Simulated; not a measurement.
# Quasiparticle gap of SnI2 (1T monolayer), part 2 of 2

How far does one-shot GW move the PBE gap of SnI2 (1T monolayer)?

PBE, then G0W0 on it, plane waves, PAW. Known limits of the many-body steps: finite bands, screening cutoff and k mesh; no spin-orbit coupling in G0W0; screening cutoff under 40 eV in some runs.

So far. Step 2 (Relaxing the structure): The program's warnings for this run: band table not solved further. Step 3 (Bands along the symmetry lines): Over mesh and path the gap is 2.046 eV, from k = (0.133, 0.133, 0.000) to k = Γ. The least direct gap found is 2.433 eV, at k = (0.050, 0.000, 0.000). On the 6×6×1 mesh alone the same run gives 2.075 eV, so that mesh misses an edge of PBE: 2.075 − 2.046 = +0.029 eV. The program's warnings for this run: xc potential rough in thin density.

In doubt: masses and optical values from hybrid runs of this build are listed as unsure (in some of the runs), which bears on the screening that GW takes from such a start.

## Step 4: G0W0 on the 6×6×1 mesh

G0W0 replaces the xc potential by a self-energy built once from the orbitals of the start. Levels are corrected in the window of bands that the input names, at points of the mesh.

This step: G0W0 on PBE, plane waves, PAW.

input.yaml

```yaml
crystal:
  lattice:
    - [4.575192308, 0.0, 0.0]
    - [-2.287596154, 3.962232766, 0.0]
    - [0.0, 0.0, 30.6]
  atoms:
    - { symbol: Sn, position: [0.0, 0.0, 0.5] }
    - { symbol: I, position: [0.3333333333, 0.6666666667, 0.5603230293] }
    - { symbol: I, position: [0.6666666667, 0.3333333333, 0.4396769707] }
  periodic: [true, true, false]
kpoints:
  mp_grid: { grid: [6, 6, 1] }
hamiltonian:
  xc: pbe
scf:
  occupations: { method: fixed }
  convergence: { dr2_threshold: 1.0e-10 }
gw:
  n_empty_bands: 1453
  ecut_chi: 110.0
  qp_bands: [v2, c2]
  qp_kpoints: band_edges
  screening: { model: contour_deformation }
```

Command:

```
dft run input.yaml --threads 3 --pin off --max-ram 92160MiB --backend cuda --events-out ev --progress --plain --runs-dir out --devices 1 --max-vram 13GiB
```

Numbers of over 12 decimals in the logs are rounded to 6 here.

What it wrote:

```text
GPUs: using 1 of 1 available (devices: 1).
[...]
GPU FFT provider: cuFFT
GPU libraries: cuBLAS 13.8.2, cuFFT 12.4.0, cuSOLVER 12.3.4
Crystal: 3 atoms, lattice volume = 554.716 Å³
Basis set: ecut = 420 eV, 10873 PW (Γ)
Bands: 29, of which v1, the nominal top of the filled ones, is band 24 counted from 1 (23 counted from 0)
Symmetry: 12 space group operations
[...]
k-points: 7 of 36
[...]
GPU buffer pool allocated for 221184 grid points (all kernels)
[...]
SCF iter   1: F=—  HF=-21051.623988 eV  |F-HF|=—  |Δ(HF+E_count)|=         —  Δρ=5.90e-4  dr2=7.67e-3  ethr=1.77e-3  ⟨swp⟩=6.1  Hψ=872  notcnv=0  defer=17
[...]
SCF iter   9: F=-21051.620100 eV  HF=-21051.620100 eV  |F-HF|=5.31e-10  |Δ(HF+E_count)|=   1.21e-9  Δρ=1.28e-7  dr2=6.30e-11  ethr=1.00e-12  ⟨swp⟩=19.7  Hψ=1409  notcnv=0
SCF 1 converged in 9 iterations: F = -21051.620100 eV  dr2 = 6.30e-11
[...]
the band table was solved once the SCF had ended and its energy, with any forces and stress, was formed, with the checks that follow a solve (1227 applications of the Hamiltonian). They found nothing against the state; the energy, forces and stress were not computed again (output.eigenvalues in the input reference)
[...]
G₀W₀ screening: q 1/7
[... further progress lines ...]
SCF converged after 9 iterations
Free energy (F): -21051.620100 eV
[...]
Internal energy: -21051.620100 eV  (E = F + TS)
E sigma→0 (E₀):  -21051.620100 eV
Fermi energy:    -6.032538 eV
[...]
--- Band table (eV; the first three rows and the last of 7) ---
  k-point 0: bands = [... 20 lower, -7.1555, -6.9794, -6.9794, -6.3961, -3.9577, -3.0902, -3.0902, -0.5991, ... 1 higher]
  k-point 1: bands = [... 20 lower, -7.4838, -7.2935, -6.9290, -6.0361, -3.4743, -2.9083, -2.8472, -0.3424, ... 1 higher]
  k-point 2: bands = [... 20 lower, -7.8855, -7.2262, -7.0176, -6.3367, -3.2226, -2.5089, -2.2477, -0.5200, ... 1 higher]
  k-point 6: bands = [... 20 lower, -8.5320, -7.2834, -7.2834, -6.1169, -2.4819, -2.4819, -1.9945, 0.7858, ... 1 higher]
--- G₀W₀: contour deformation, 6 samples at zero and on the imaginary axis and 2 off it, 36 q-points, 1453 empty bands' worth ---
  eigenvalues of the whole cell's RPA ε∞ on this k-mesh (on a slab, of 1 + 4πα/V) = 1.1764, 2.2703, 2.2703; static W/v taken at q = 0 is 0.619954
  gw.qp_kpoints: band_edges: 7 of 7 stored k-points solved, in 1 pass; an edge of the gap read off the rows below is read off those points alone
    ik  band        ε_KS         Σx   Σc(E_QP)       V_xc       Z   E_QP_lin       E_QP  E_QP is
     0    23     -6.9794   -17.1636     1.7360   -14.3992  0.7270    -8.0449    -8.0078  root
     0    24     -6.3961   -15.8794     0.8741   -14.0312  0.7483    -7.3974    -7.3701  root
     0    25     -3.9577    -7.1254    -3.1911   -10.7299  0.7780    -3.5409    -3.5443  root
     0    26     -3.0902    -8.1136    -3.3516   -11.9465  0.7616    -2.6037    -2.6090  root
     1    23     -6.9290   -17.2199     1.7432   -14.4501  0.7265    -7.9926    -7.9557  root
     1    24     -6.0361   -16.6354     0.8674   -14.8158  0.7482    -7.0126    -6.9883  root
     1    25     -3.4743    -7.5644    -3.2400   -11.2451  0.7716    -3.0294    -3.0336  root
     1    26     -2.9083    -8.2472    -3.3356   -12.0600  0.7619    -2.4256    -2.4311  root
     2    23     -7.0176   -17.1173     1.7811   -14.3030  0.7248    -8.0892    -8.0507  root
     2    24     -6.3367   -16.0246     0.9678   -14.0800  0.7441    -7.3419    -7.3135  root
     2    25     -3.2226    -7.7874    -3.2395   -11.4773  0.7695    -2.7678    -2.7723  root
     2    26     -2.5089    -8.7092    -3.4708   -12.7009  0.7527    -1.9810    -1.9880  root
     3    23     -7.0772   -17.0604     1.8050   -14.2186  0.7238    -8.1534    -8.1139  root
     3    24     -6.6026   -15.8380     1.1210   -13.7134  0.7394    -7.6382    -7.6063  root
     3    25     -3.1533    -7.7419    -3.2497   -11.4446  0.7685    -2.6958    -2.7004  root
     3    26     -2.4073    -8.7268    -3.4782   -12.7323  0.7519    -1.8728    -1.8801  root
     4    23     -7.1040   -16.8899     1.8387   -14.0046  0.7224    -8.1917    -8.1506  root
     4    24     -6.0325   -16.6435     0.8949   -14.7925  0.7471    -7.0136    -6.9888  root
     4    25     -3.0001    -8.0517    -3.3572   -11.8887  0.7628    -2.5149    -2.5203  root
     4    26     -2.7388    -8.3213    -3.3275   -12.1339  0.7625    -2.2480    -2.2537  root
     5    23     -7.1454   -16.8877     1.8516   -13.9839  0.7219    -8.2394    -8.1976  root
     5    24     -6.2160   -16.4125     0.9990   -14.4378  0.7442    -7.2194    -7.1917  root
     5    25     -2.7388    -8.3083    -3.3745   -12.1750  0.7602    -2.2406    -2.2466  root
     5    26     -2.5308    -8.3243    -3.4056   -12.2373  0.7575    -2.0170    -2.0235  root
     6    23     -7.2834   -16.7293     1.9050   -13.7692  0.7189    -8.3826    -8.3385  root
     6    24     -6.1169   -16.4595     0.9644   -14.5252  0.7453    -7.1135    -7.0868  root
     6    25     -2.4819    -8.3505    -3.4099   -12.2721  0.7575    -1.9635    -1.9703  root
     6    26     -2.4819    -8.3505    -3.4099   -12.2721  0.7575    -1.9635    -1.9703  root
```

It took 2 min on 1 × NVIDIA H100 80GB HBM3 (shared by 6 runs) with 3 threads of AMD EPYC 7R13 (Zen 3), shared host; peak memory 5.6 GiB; 3.1 min of CPU time.

This step gave:

```
bands summed                                    : 1477
plane waves in the screening matrix             : 1433
q-points in the mesh                            : 36
G0W0 gap over the corrected points              : 3.444 eV
k of the valence top                            : 0, 0.1667, 0
k of the conduction bottom                      : 0, 0, 0
starting gap on the mesh                        : 2.075 eV
Z at the valence top                            : 0.7482
Z at the conduction bottom                      : 0.7780
least direct G0W0 gap over the corrected points : 3.826 eV
```

Over all 7 irreducible mesh points the G0W0 gap is 3.444 eV, from k = (0.000, 0.167, 0.000) to k = Γ. The PBE gap of this run on the mesh is 2.075 eV. Other states bound it: the two that bound the G0W0 gap lie 2.078 eV apart in PBE, so state for state the correction is 3.444 − 2.078 = +1.366 eV, while gap against gap it is 3.444 − 2.075 = +1.369 eV.

Labels follow the order of the start: v1 is the top filled band, c1 the lowest empty one; levels that stay degenerate share a row, the window can cut a multiplet, doubted levels are not marked in this list, bands outside the window were not corrected, and the list may be a part of the corrected levels. Levels before and after the correction, in eV, zero at the valence-band top of each column:

```
           conduction bottom  valence top
Kohn-Sham               2.07         0.00
     G0W0               3.44         0.00
```

```
                    level  occupation  energy (eV)
Kohn-Sham            Γ v2           2       -0.947
Kohn-Sham            Γ v1           2       -0.364
Kohn-Sham            Γ c1           0        2.075
Kohn-Sham            Γ c2           0        2.942
Kohn-Sham  (0 0.167 0) v2           2       -0.896
Kohn-Sham  (0 0.167 0) v1           2       -0.004
Kohn-Sham  (0 0.167 0) c1           0        2.558
Kohn-Sham  (0 0.167 0) c2           0        3.124
     G0W0            Γ v2           2       -1.020
     G0W0            Γ v1           2       -0.382
     G0W0            Γ c1           0        3.444
     G0W0            Γ c2           0        4.379
     G0W0  (0 0.167 0) v2           2       -0.967
     G0W0  (0 0.167 0) v1           2        0.000
     G0W0  (0 0.167 0) c1           0        3.955
     G0W0  (0 0.167 0) c2           0        4.557
```

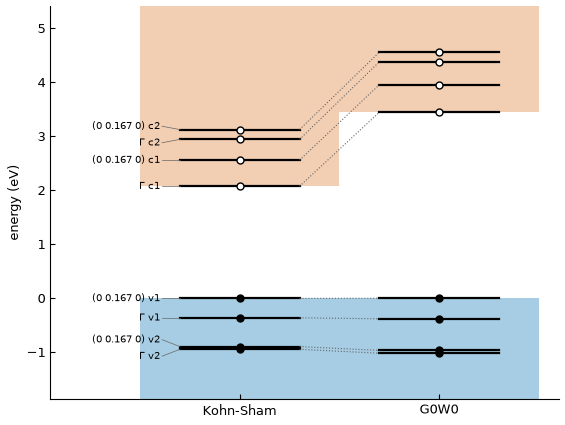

Levels before and after the correction. Shaded: valence and conduction bands. Filled marks are occupied levels, open marks empty ones.

The parts of the quasiparticle energy for the two states that bound the G0W0 gap, in eV on the run's own scale (QP = start + Σx + Σc − Vxc, with Σc at the quasiparticle energy):

```
             edge                      k  band   start       Σx      Σc      Vxc      Z      QP
      valence top  (0.000, 0.167, 0.000)    24  −6.036  −16.635   0.867  −14.816  0.748  −6.988
conduction bottom                      Γ    25  −3.958   −7.125  −3.191  −10.730  0.778  −3.544
```

## Step 5: Spin-orbit coupling in PBE

This run has two-component orbitals with spin-orbit coupling.

This step: DFT, PBE with spin-orbit coupling, plane waves, PAW.

input.yaml, the sections that differ from step 4:

```yaml
kpoints:
  mp_grid: { grid: [6, 6, 1] }
  band_path:
    path:
      - [0, 0, 0]
      - [0.5, 0, 0]
      - [0.3333333333333, 0.3333333333333, 0]
      - [0, 0, 0]
    npoints: 10
scf:
  occupations: { method: fixed }
  n_extra_bands: 10
magnetization:
  noncollinear: true
  spin_orbit: true
output:
  eigenvalues: true
  forces: true
  stress: true
# crystal, hamiltonian: as in step 4
# gw: removed
```

What it wrote:

```text
[...]
GPUs: using 1 of 1 available (devices: 1).
[...]
non-collinear run that drives no moment, with spin-orbit: no starting moment large enough to seed its density (crystal.atoms[].spin), no starting occupations that ask for one, no magnetisation constraint and no magnetic field, so the semilocal B_xc is pinned to zero
[...]
GPU FFT provider: cuFFT
GPU libraries: cuBLAS 13.8.2, cuFFT 12.4.0, cuSOLVER 12.3.4
Crystal: 3 atoms, lattice volume = 554.716 Å³
Basis set: ecut = 420 eV, 10873 PW (Γ), exchange–correlation on 64×64×432 points (8 copies of the dense FFT grid, shifted against one another)
Bands: 58, of which v1, the nominal top of the filled ones, is band 48 counted from 1 (47 counted from 0)
Symmetry: 12 space group operations + 12 with time reversal
[...]
k-points: 7 of 36
Projection manifold: j_resolved (fully-relativistic pseudo-atomic orbitals)
[...]
GPU buffer pool allocated for 221184 grid points (all kernels)
[...]
SCF iter   1: F=—  HF=-21059.989107 eV  |F-HF|=—  |Δ(HF+E_count)|=         —  Δρ=6.37e-3  dr2=6.37e-1  dr2_m=0.00e0 (ungated)  ethr=1.37e-3  |M|=0.00e0 ∫|m|=0.00e0 μB  |m|>n=0.0e0 m-floor=0.0e0 τ_xc=0.0e0  β_m=0.30  ⟨swp⟩=1.4  Hψ=1075  notcnv=0  defer=42
[...]
spin=Noncollinear: Resta preconditioning applied to the charge; magnetization (m_x, m_y, m_z) channels mix plain (no charge-response kernel on spin).
SCF iter   2: F=—  HF=-21059.848827 eV  |F-HF|=—  |Δ(HF+E_count)|=   1.40e-1  Δρ=3.65e-3  dr2=1.16e-1  dr2_m=0.00e0 (ungated)  ethr=1.33e-3  |M|=0.00e0 ∫|m|=0.00e0 μB  |m|>n=0.0e0 m-floor=0.0e0 τ_xc=0.0e0  β_m=0.40  ⟨swp⟩=3.1  Hψ=242  notcnv=0  defer=42
[...]
SCF iter   8: F=-21059.840143 eV  HF=-21059.840143 eV  |F-HF|=1.88e-8  |Δ(HF+E_count)|=   1.36e-8  Δρ=1.20e-6  dr2=2.79e-8  dr2_m=0.00e0 (ungated)  ethr=2.08e-10  |M|=0.00e0 ∫|m|=0.00e0 μB  |m|>n=0.0e0 m-floor=0.0e0 τ_xc=0.0e0  ⟨swp⟩=29.9  Hψ=1643  notcnv=0
SCF 1 converged in 8 iterations: F = -21059.840143 eV  dr2 = 2.79e-8
[...]
SCF converged after 8 iterations
Magnetization: |M| = 0.0000 μB,  M = (+0.0000, +0.0000, +0.0000) μB
Absolute magnetization: 0.0000 μB (∫|m|)
  site 0: m = (+0.0000, +0.0000, +0.0000) μB, |m| = 0.0000 μB  (R = 1.33 Å)
  site 1: m = (+0.0000, +0.0000, +0.0000) μB, |m| = 0.0000 μB  (R = 1.33 Å)
  site 2: m = (+0.0000, +0.0000, +0.0000) μB, |m| = 0.0000 μB  (R = 1.33 Å)
Free energy (F): -21059.840143 eV
[...]
Internal energy: -21059.840143 eV  (E = F + TS)
E sigma→0 (E₀):  -21059.840143 eV
Fermi energy:    -5.933829 eV
[...]
--- Forces (eV/Å), atoms counted from 1 ---
  atom   1  Sn    -0.00000000     0.00000000     0.00000000
  atom   2  I     -0.00000000    -0.00000000     0.01614223
  atom   3  I     -0.00000000     0.00000000    -0.01614223
  max |Σ_I F_I| component: 3.47e-18 eV/Å
--- 2D stress c σ (N/m, compression-positive) ---
        0.036325       0.000000       0.000000
        0.000000       0.036325       0.000000
        0.000000       0.000000       0.000000
  P = ½ c Tr σ = 0.0363 N/m
--- Band table (eV; the first three rows and the last of 7) ---
  k-point 0: bands = [... 44 lower, -6.6432, -6.6432, -6.2344, -6.2344, -4.0320, -4.0320, -3.2291, -3.2291, ... 6 higher]
  k-point 1: bands = [... 44 lower, -6.7836, -6.7836, -5.9338, -5.9338, -3.5483, -3.5483, -2.9136, -2.9136, ... 6 higher]
  k-point 2: bands = [... 44 lower, -6.8048, -6.8048, -6.2110, -6.2110, -3.2726, -3.2726, -2.4611, -2.4611, ... 6 higher]
  k-point 6: bands = [... 44 lower, -7.1776, -7.1776, -6.0544, -6.0544, -2.5591, -2.5591, -2.3922, -2.3922, ... 6 higher]
```

It took 12 s on 1 × NVIDIA H100 80GB HBM3 (shared by 6 runs) with 3 threads; peak memory 1.8 GiB.

This step gave:

```
filled bands                    : 48
gap                             : 1.889 eV
valence top at                  : k = (0.100, 0.100, 0.000)
conduction bottom at            : Γ
least direct gap                : 2.202 eV
cell height                     : 30.60 Å
thickness between outer atoms   : 3.692 Å
ionisation potential (top face) : 5.921 eV
electron affinity (top face)    : 4.032 eV
```

Over mesh and path the gap is 1.889 eV, from k = (0.100, 0.100, 0.000) to k = Γ. The least direct gap found is 2.202 eV, at k = Γ. On the 6×6×1 mesh alone the same run gives 1.902 eV, so that mesh misses an edge of PBE+SOC: 1.902 − 1.889 = +0.013 eV. PBE+SOC against PBE: 1.889 − 2.046 = −0.157 eV. Mesh, set of files and cutoff are the same, but the valence top lies at another k point, so this need not be the shift of one pair of states.

## Step 6: Side by side

Each gap is the least one over the points named; times are wall times on shared hosts, not benchmarks. A G0W0 time includes the run's own self-consistent start. Rows marked * are further runs, not shown as steps, whose inputs differ from the G0W0 step on the same start in the columns given; solver thresholds can differ too.

```
    level   mesh       files, cutoff  bands summed, screening                          points  gap (eV)            valence top  conduction bottom  least direct gap (eV)     time
      PBE  6×6×1  soft_2 PAW, 420 eV                        -                   mesh and path     2.046  (0.133, 0.133, 0.000)                  Γ                  2.433    7.3 s
  PBE+SOC  6×6×1  soft_2 PAW, 420 eV                        -                   mesh and path     1.889  (0.100, 0.100, 0.000)                  Γ                  2.202     12 s
G0W0@PBE*  6×6×1  soft_2 PAW, 420 eV               262, 33 eV   all 7 irreducible mesh points     3.179  (0.000, 0.167, 0.000)                  Γ                  3.612     28 s
G0W0@PBE*  6×6×1  soft_2 PAW, 420 eV               699, 66 eV   all 7 irreducible mesh points     3.348  (0.000, 0.167, 0.000)                  Γ                  3.751     62 s
 G0W0@PBE  6×6×1  soft_2 PAW, 420 eV             1477, 110 eV   all 7 irreducible mesh points     3.444  (0.000, 0.167, 0.000)                  Γ                  3.826    2 min
G0W0@PBE*  6×6×1  soft_2 PAW, 420 eV             2693, 165 eV   all 7 irreducible mesh points     3.493  (0.167, 0.167, 0.000)                  Γ                  3.867  5.6 min
G0W0@PBE*  9×9×1  soft_2 PAW, 420 eV               699, 66 eV  all 12 irreducible mesh points     3.322  (0.111, 0.111, 0.000)                  Γ                  3.761  2.7 min
G0W0@PBE*  3×3×1  soft_2 PAW, 420 eV               699, 66 eV   all 3 irreducible mesh points     3.376  (0.333, 0.333, 0.000)                  Γ                  3.689     16 s
```

## Step 7: Results

```
PBE gap over mesh and path                      : 2.046 eV, from k = (0.133, 0.133, 0.000) to k = Γ
G0W0@PBE gap over all 7 irreducible mesh points : 3.444 eV, from k = (0.000, 0.167, 0.000) to k = Γ
PBE+SOC gap over mesh and path                  : 1.889 eV
GW settings                                     : 6×6×1 mesh, 1453 empty bands, screening to 110 eV
known limits                                    : finite bands, screening cutoff and k mesh; no spin-orbit coupling in G0W0; screening cutoff under 40 eV in some runs
```

Over all 7 irreducible mesh points the G0W0 gap is 3.444 eV, from k = (0.000, 0.167, 0.000) to k = Γ. The PBE gap of this run on the mesh is 2.075 eV. Other states bound it: the two that bound the G0W0 gap lie 2.078 eV apart in PBE, so state for state the correction is 3.444 − 2.078 = +1.366 eV, while gap against gap it is 3.444 − 2.075 = +1.369 eV. The valence state moves by −6.988 − (−6.036) = −0.952 eV and the conduction state by −3.544 − (−3.958) = +0.414 eV, on the run's own scale; with 262 bands the edge states move by −0.343 and +0.757 eV, so the split between the edges depends on the bands and cutoff. Over mesh and path, PBE puts the valence top at k = (0.133, 0.133, 0.000), where no G0W0 correction was computed. The G0W0 gap over the whole zone is therefore not known from this run; at its settings it can only be equal to or under the 3.444 eV found, and no correction is carried over from another point. For the start itself the gap is 2.046 eV over mesh and path and 2.075 eV on the mesh of the G0W0 run. From 262 bands and 33 eV to 2693 bands and 165 eV the gap moves by 3.493 − 3.179 = +0.314 eV (rung by rung 3.179, 3.348, 3.444, 3.493 eV); bands and screening cutoff rise together, so their parts are not told apart. The states that bound the gap change along the series, so no limit is drawn and it is not known. With the 9×9×1 mesh in place of the 6×6×1 mesh and all else as in the G0W0@PBE row with 699 bands, the gap differs by 3.322 − 3.348 = −0.026 eV, and that of the start by 2.047 − 2.075 = −0.028 eV; an edge lies at another k point, so this need not be the shift of one pair of states. With the 3×3×1 mesh in place of the 6×6×1 mesh and all else as in the G0W0@PBE row with 699 bands, the gap differs by 3.376 − 3.348 = +0.028 eV, and that of the start by 2.157 − 2.075 = +0.082 eV; an edge lies at another k point, so this need not be the shift of one pair of states. G0W0 on other starts in this series, not shown as steps and not all at these settings: 3.716 eV on HSE06 (6×6×1, soft_2 PAW, 699 bands, 66 eV). PBE+SOC against PBE: 1.889 − 2.046 = −0.157 eV. Mesh, set of files and cutoff are the same, but the valence top lies at another k point, so this need not be the shift of one pair of states. What spin-orbit coupling does to the G0W0 levels was not computed, so no sum with the G0W0 gap is formed. For the further run with 699 bands on the 6×6×1 mesh, the program warns: eigensolver not converged. For the further run with 2693 bands on the 6×6×1 mesh, the program warns: subspace factor gpu capped. For the further run with 699 bands on the 9×9×1 mesh, the program warns: eigensolver not converged. For the further run with 699 bands on the 3×3×1 mesh, the program warns: eigensolver not converged. The G0W0 runs are scalar-relativistic. G0W0 is shown with one set of atomic data (soft_2 PAW), so the error from the files is not known here. A screening cutoff under 40 eV is crude: G0W0@PBE with 262 bands at 33 eV.

[Paths, hosts, dates, memory and timing lines, banners, echoed tables and standing remarks are left out of the program output.]

[Logs are printed without paths, hosts, clocks, repeated set-up lines and the standing remarks that a program may print on its own settings, such as how far it seeks lower states.]

[Runs of the session that timed out or met a known fault of the program may be left out.]

[Cells called generated may have been cut or substituted from an entry of the Crystallography Open Database or the Materials Project.]

[Hosts, paths, dates, database ids (printed as entryN), source tags and the programs' standing remarks are cut or masked in the printed files.]
